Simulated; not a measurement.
Run report: Zr, single-point calculation

System: Zr (R-3m, 9 atoms in the cell).
Method: DFT PBE, scalar-relativistic, plane waves, PAW, no spin polarisation.

The structure was built on a prototype by a generator; it need not be a known phase. It belongs to a series of runs on one base structure; here: stacking ABABCBCAC, relaxed, on a denser mesh. Figures and captions count atoms from 1; the log counts them from 0 in places.

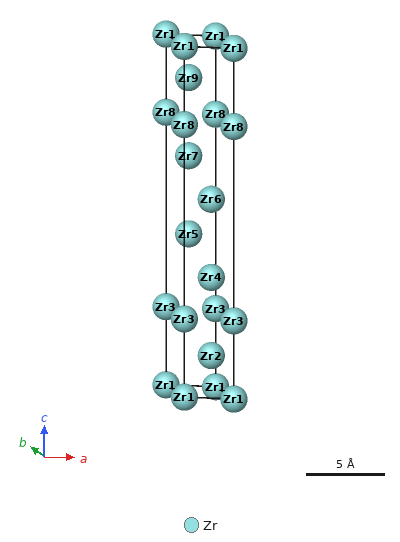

Figure 1. The structure (spheres-only view of the cell of the calculation, set on other vectors, seen slightly off an axis; atoms are numbered from 1 in the order of the input). An atom can appear more than once, as a periodic image.

**Input file**
```yaml
crystal:
  lattice:
    - [3.2227156053, 0.0, 0.0]
    - [-1.6113578027, 2.7909535834, 0.0]
    - [0.0, 0.0, 23.4022335024]
  atoms:
    - { symbol: Zr, position: [0.0, 0.0, 0.0] }
    - { symbol: Zr, position: [0.3333333333, 0.6666666667, 0.1105083432] }
    - { symbol: Zr, position: [0.0, 0.0, 0.2228249901] }
    - { symbol: Zr, position: [0.3333333333, 0.6666666667, 0.3333333333] }
    - { symbol: Zr, position: [0.6666666667, 0.3333333333, 0.4438416765] }
    - { symbol: Zr, position: [0.3333333333, 0.6666666667, 0.5561583235] }
    - { symbol: Zr, position: [0.6666666667, 0.3333333333, 0.6666666667] }
    - { symbol: Zr, position: [0.0, 0.0, 0.7771750099] }
    - { symbol: Zr, position: [0.6666666667, 0.3333333333, 0.8894916568] }
basis:
  ecutwfc: 420
kpoints:
  mp_grid: { grid: [30, 30, 4] }
hamiltonian:
  xc: pbe
scf:
  occupations: { method: gaussian, width: 0.1 }
output:
  forces: true
  stress: true
  eigenvalues: true
```

Machine: 1 thread of Arm Neoverse N1, 16 GiB of memory available, shared host.

Run as:
```bash
dft run input.yaml --threads 1 --pin off --max-ram 2560MiB --backend cpu --events-out ev --progress --plain --runs-dir out
```

**Log**
```
Engine: dft, aarch64-unknown-linux-gnu
Pseudopotentials: kind: paw
Pseudopotential: Zr, paw, valence charge 12, recommended cutoff 420 eV (normal), Zr.paw
Functional definition: PBE
  parameter kappa = 0.804
  parameter beta = 0.06672455060314922
  exchange = pbe_x(kappa = kappa, mu = beta*pi^2/3)
  correlation = pbe_c(beta = beta)
Crystal: 9 atoms, lattice volume = 210.490 Å³
Basis set: ecut = 420 eV, 4195 PW (Γ), exchange–correlation on 48×48×320 points (8 copies of the dense FFT grid, shifted against one another)
Bands: 65, of which v1, the nominal top of the filled ones, is band 54 counted from 1 (53 counted from 0)
Symmetry: 36 space group operations
Space group: R-3m (ITA 166), of the structure as read, at distance tolerance 5.9e-5 Å
k-points: 348 of 3600
Non-local potential: Zr, projectors of the file, l = 0: 3, l = 1: 2, l = 2: 2, l = 3: 2
PAW form: soft (Blöchl's): semilocal exchange-correlation on the pseudo side does not see the compensation charge
PAW one-centre angular grid: Zr, 590 points (default); XC on 64 Gauss nodes
Initial density: superposition of atomic densities (neutral atoms: chi_scale 0, normalization atom), corrected by the library's trained network
Initial wavefunctions: pseudopotential atomic-orbital guess
Functional: x = pbe(κ = 0.804, μ = 0.2195149727645171), c = pbe(β = 0.06672455060314922)
SCF iter   1: F=—  HF=-37654.323780 eV  |F-HF|=—  |Δ(HF+E_count)|=         —  Δρ=3.60e-3  dr2=8.24e-2  ethr=1.77e-3  ⟨swp⟩=6.2  Hψ=89318  notcnv=0
preconditioner: auto → Kerker (q_TF=auto, 2.441 Å⁻¹)  [metal: Δε(μ)=0.001 eV  Ē_g=2.478 eV  σ=0.100 eV  W_gap=0.00  n_scr=60 (ndim 8)  ℏωp=15.4 eV  f_vac=0.000  D(μ)=10.91/eV (n_scr^D=112)]
the mixing steps aren't corrected for partly filled atomic shells, since the memory limit or a GPU had no room for it. The iterations and, of several solutions, the one reached can differ
SCF iter   2: F=—  HF=-37654.319666 eV  |F-HF|=—  |Δ(HF+E_count)|=   4.11e-3  Δρ=2.09e-3  dr2=1.41e-2  ethr=7.63e-5  ⟨swp⟩=1.0  Hψ=26121  notcnv=0  defer=8
SCF iter   3: F=—  HF=-37654.319185 eV  |F-HF|=—  |Δ(HF+E_count)|=   4.82e-4  Δρ=6.07e-4  dr2=4.94e-3  ethr=1.31e-5  ⟨swp⟩=2.1  Hψ=27661  notcnv=0  defer=8
SCF iter   4: F=—  HF=-37654.318927 eV  |F-HF|=—  |Δ(HF+E_count)|=   2.58e-4  Δρ=1.42e-4  dr2=3.71e-5  ethr=4.57e-6  ⟨swp⟩=1.8  Hψ=22794  notcnv=0  defer=8
SCF iter   5: F=—  HF=-37654.318684 eV  |F-HF|=—  |Δ(HF+E_count)|=   2.43e-4  Δρ=3.26e-5  dr2=5.14e-6  ethr=3.43e-8  ⟨swp⟩=2.0  Hψ=39990  notcnv=0  defer=8
SCF iter   6: F=—  HF=-37654.318683 eV  |F-HF|=—  |Δ(HF+E_count)|=   4.26e-7  Δρ=7.70e-6  dr2=5.14e-7  ethr=4.76e-9  ⟨swp⟩=2.0  Hψ=26442  notcnv=0  defer=8
SCF iter   7: F=-37654.318683 eV  HF=-37654.318683 eV  |F-HF|=1.20e-9  |Δ(HF+E_count)|=   3.26e-8  Δρ=1.31e-6  dr2=4.18e-9  ethr=9.26e-11  ⟨swp⟩=7.9  Hψ=73597  notcnv=0
the search or the solves at the SCF's close seem to have found levels that the self-consistency loop had missed (the run counts 2). By its estimate they hold under 1e-12 electrons; where the run keeps them, the occupations were computed again with them
SCF 1 converged in 7 iterations: F = -37654.318683 eV  dr2 = 4.18e-9
  greatest PAW one-centre occupation: 0.996 electrons in one spin orbital (limit 2), on the Zr atom at site 8 (counted from 0), in its partial waves of l = 0
```

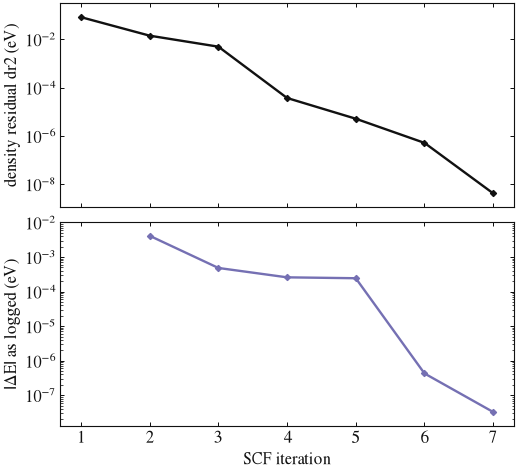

Figure 2. Convergence of the self-consistent field: density residual dr2 and size of the energy change against the SCF iteration. The residual falls at every step.

```
SCF converged after 7 iterations
Free energy (F): -37654.318683 eV
Harris-Foulkes:  -37654.318683 eV  (|F-HF|=1.20e-9)
Internal energy: -37654.263753 eV  (E = F + TS)
E sigma→0 (E₀):  -37654.291218 eV
Entropy (-TS):   -0.054930 eV (-6.103 meV/atom)
Fermi energy:    13.849564 eV
--- Per-component energies (eV) ---
  E_band       = -879.223098
  E_kinetic    = 2992.948610
  E_local      = -5661.886037  (includes V_loc(G=0)·N_el)
  E_nonlocal   = 724.706265
  E_hartree    = 1752.673063
  E_xc         = -1452.668384
  E_vxc        = -1715.321138  (∫ρ·V_xc dr)
  E_paw        = -26587.082207  (= ΣΔE_a)
  E_vpaw       = -725.016924  (= ΣTr[D̂ρ^β])
  E_aug_tail   = 0.000220  (compensation charges beyond the density's cutoff)
  E_ewald      = -9422.955284
  E_smearing   = -0.054930  (= −TS)
  E_closure    = 0.000000  (closes the sum)
  Σ components = -37654.318683   (vs F -37654.318683, Δ=0.00e0)
--- Forces (eV/Å), atoms counted from 1 ---
  atom   1  Zr     0.00000000     0.00000000     0.00000000
  atom   2  Zr     0.00000000     0.00000000    -0.00198170
  atom   3  Zr    -0.00000000    -0.00000000     0.00198170
  atom   4  Zr     0.00000000     0.00000000     0.00000000
  atom   5  Zr     0.00000000     0.00000000    -0.00198170
  atom   6  Zr    -0.00000000    -0.00000000     0.00198170
  atom   7  Zr    -0.00000000     0.00000000    -0.00000000
  atom   8  Zr     0.00000000     0.00000000    -0.00198170
  atom   9  Zr    -0.00000000    -0.00000000     0.00198170
  max |Σ_I F_I| component: 3.70e-17 eV/Å
--- Stress (GPa, compression-positive) ---
        0.049029       0.000000       0.000000
        0.000000       0.049029       0.000000
        0.000000       0.000000      -0.017048
  P = ⅓ Tr σ = 0.0270 GPa (0.270 kbar)
--- Band table (eV; the first three rows and the last of 348) ---
  k-point 0: bands = ["-34.8912", "-34.8747", "-34.8747", "-34.8322", "-34.8322", "-34.7921", "-34.7726", "-34.7490", "-34.7490", "-13.3633", "-13.3633", "-13.1770", "-13.1429", "-12.8376", "-12.8376", "-12.5459", "-12.5459", "-12.5459", "-12.5459", "-12.5417", "-12.5417", "-12.5248", "-12.5248", "-12.5096", "-12.5096", "-12.4759", "-12.4759", "-12.4759", "-12.4759", "-12.4252", "-12.4252", "-12.4252", "-12.4252", "-12.4216", "-12.4126", "-12.4126", "8.2901", "8.6841", "8.6841", "9.6824", "9.6824", "10.6133", "10.6390", "10.8973", "10.8973", "13.9563", "13.9811", "13.9811", "14.0608", "14.5530", "14.5530", "14.6488", "14.6488", "14.6616", "14.6616", "14.6616", "14.6616", "14.8126", "14.8126", "14.8414", "14.8414", "14.8414", "14.8414", "14.8611", "14.8776"]
  k-point 1: bands = ["-34.8901", "-34.8817", "-34.8661", "-34.8440", "-34.8201", "-34.7976", "-34.7683", "-34.7541", "-34.7458", "-13.3838", "-13.3299", "-13.2284", "-13.0837", "-12.9217", "-12.7552", "-12.6040", "-12.5486", "-12.5486", "-12.5414", "-12.5414", "-12.5288", "-12.5288", "-12.5046", "-12.5046", "-12.4906", "-12.4854", "-12.4854", "-12.4683", "-12.4683", "-12.4301", "-12.4301", "-12.4294", "-12.4202", "-12.4202", "-12.4135", "-12.4135", "8.3156", "8.5152", "8.8929", "9.4025", "9.9612", "10.4477", "10.7525", "10.8756", "10.9064", "13.8953", "13.8992", "14.0940", "14.1856", "14.4183", "14.6057", "14.6374", "14.6374", "14.6573", "14.6573", "14.6858", "14.6858", "14.6872", "14.8001", "14.8001", "14.8399", "14.8564", "14.8564", "14.9019", "14.9019"]
  k-point 2: bands = ["-34.8869", "-34.8869", "-34.8585", "-34.8526", "-34.8082", "-34.8082", "-34.7608", "-34.7608", "-34.7447", "-13.3906", "-13.2843", "-13.2843", "-13.0047", "-13.0047", "-12.6851", "-12.6673", "-12.5496", "-12.5496", "-12.5355", "-12.5355", "-12.5355", "-12.5355", "-12.4954", "-12.4954", "-12.4954", "-12.4954", "-12.4651", "-12.4651", "-12.4527", "-12.4527", "-12.4323", "-12.4323", "-12.4161", "-12.4161", "-12.4161", "-12.4161", "8.3913", "8.3913", "9.1244", "9.1465", "10.2220", "10.2220", "10.8314", "10.8314", "10.9088", "13.8667", "13.8667", "14.1805", "14.3246", "14.3913", "14.3913", "14.6284", "14.6284", "14.6781", "14.6781", "14.6781", "14.6781", "14.7782", "14.7782", "14.8146", "14.8146", "14.8146", "14.8146", "14.9360", "14.9360"]
  k-point 347: bands = ["-34.7267", "-34.7267", "-34.7267", "-34.7267", "-34.7267", "-34.7267", "-34.7075", "-34.7075", "-34.7075", "-13.1664", "-13.1664", "-13.1664", "-13.1026", "-13.1026", "-13.1026", "-13.0966", "-13.0966", "-13.0966", "-12.9979", "-12.9979", "-12.9979", "-12.9657", "-12.9657", "-12.9657", "-12.8732", "-12.8732", "-12.8732", "-12.7331", "-12.7331", "-12.7331", "-12.6553", "-12.6553", "-12.6553", "-12.6074", "-12.6074", "-12.6074", "12.0784", "12.0784", "12.0784", "12.4437", "12.4437", "12.4437", "12.5496", "12.5496", "12.5496", "12.6171", "12.6171", "12.6171", "12.6983", "12.6983", "12.6983", "12.8195", "12.8195", "12.8195", "13.9124", "13.9124", "13.9124", "13.9820", "13.9820", "13.9820", "14.1166", "14.1166", "14.1166", "15.6616", "15.6616"]
```

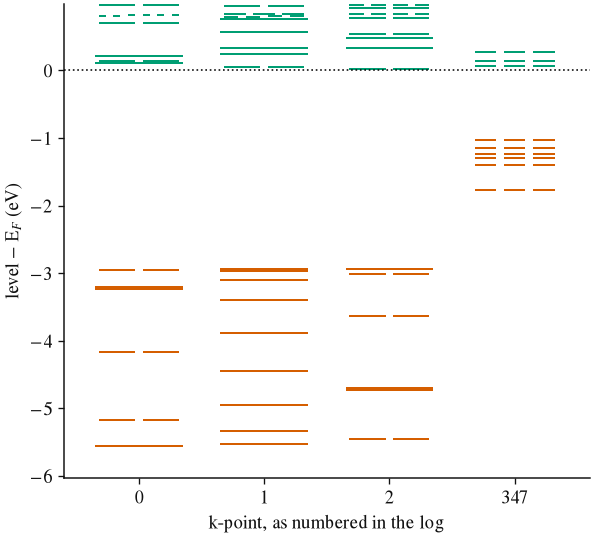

Figure 3. Kohn–Sham levels near the Fermi level (dotted) at the few k-points that the log prints; levels within 0.02 eV of each other stand side by side. The system is metallic on the full mesh.

**Key numbers**

- outcome: converged
- space group (tolerance 0.01 Å): R-3m (166)
- electrons treated: 108
- free energy: −37654.3187 eV
- Fermi energy: 13.850 eV
- gap on the k-point mesh: none (metallic)
- pressure: 0.03 GPa
- largest force (length of the vector): 0.002 eV/Å
- wall time: 7.6 min
- peak memory: 2.4 GiB
